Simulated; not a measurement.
# The potential step between two gates: 2H-MoS2 bilayer, 2H (AA')

Two oppositely charged gates put a neutral stack in a displacement field D. The voltage between them is D/ε₀ times an electrical distance, shorter than the real one because the stack screens.

Set-up. Plane waves with PAW datasets (the program's set soft_2), PBE-D3(BJ); isolated slab, charged sheets 5 Å from the outer atoms behind model barriers, atoms held. Voltages count from the uncharged case.

| run | D/ε₀ (V/nm) | step in an electron's potential, upper less lower gate (eV) |
| --- | --- | --- |
| run 1 | −3.619 | −3.228 |
| run 2 | −1.810 | −1.614 |
| run 3 | 0.000 | 0.000 |
| run 4 | 1.810 | 1.615 |
| run 5 | 3.619 | 3.228 |
| run 6 | 5.428 | ? |

**Question.** What value belongs in the row marked “?”, and how far can the other rows tell?

A least-squares line through the 5 rows shown has slope 0.8920 and intercept 0.0002; no row lies more than 0.001 eV off it. The size of the slope, 0.892 nm, is the electrical distance; the sheets are 1.919 nm apart, and screening reaches beyond the outer atoms. At 5.428 it gives 0.8920 × 5.428 + 0.0002 = 4.842 eV, beyond the rows fitted. Rounding and scatter of the rows alone allow about ±0.001 eV there.

The run itself gives 4.839 eV: a miss of −0.003 eV, or 0.1 % of the value. Screening stays linear to within 1 % over this range.

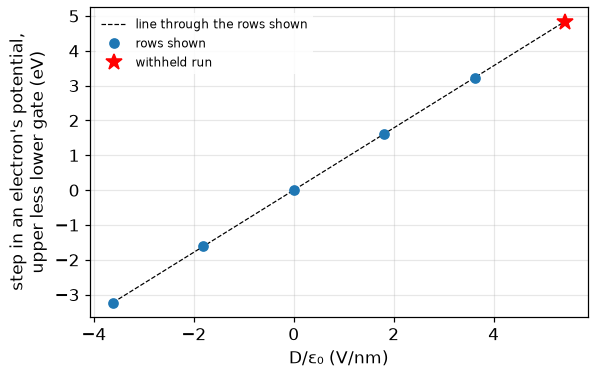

The fit and the withheld run.

Caveats: The gates are model sheets, not atoms.

Wall times in the study that this comes from, which may hold more runs than are used here (PBE-D3(BJ), MoS2, 6 atoms, cutoff 420 eV), all on 4 threads of Intel Xeon 6975P-C (Granite Rapids), shared host:

| run | k-mesh | runs | wall time |
| --- | --- | --- | --- |
| cell relaxation | 12×12×1 | 1 | 31 s |
| SCF, bands and DOS | 30×30×1 | 3 | 38 to 52 s each |
| SCF and bands | 30×30×1 | 3 | 42 to 44 s each |
